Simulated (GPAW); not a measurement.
# Eigenchannels: Rh chain with two B atoms in line

The transmission of a Rh chain with two B atoms in line is taken apart here into eigenchannels, independent ways through the junction (PBE in GPAW, DZP basis). They are numbered by size at each energy, so that one number can stand for different waves at different energies. Both spins are treated alike.

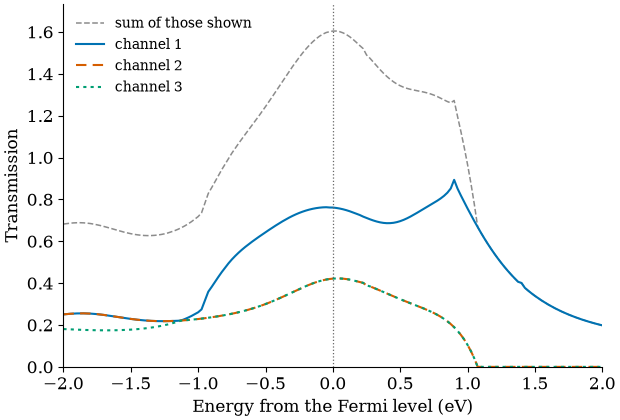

At the Fermi level channel 1, channel 2 and channel 3 pass 0.76, 0.42 and 0.42 of an electron wave for each spin. In this window channel 2 passes more than a tenth only up to 1.00 eV. The leads are straight, evenly spaced chains, which a free chain of such atoms needn't be.

Unless a measurement is named, the values are calculated.

Run time: 3.8 min on 1 thread of Arm Neoverse V2, shared host (GPAW, transmission, PBE, LCAO, BRh8, 18 atoms, k-mesh 1×1×2, basis dzp, transverse mesh 1×1).
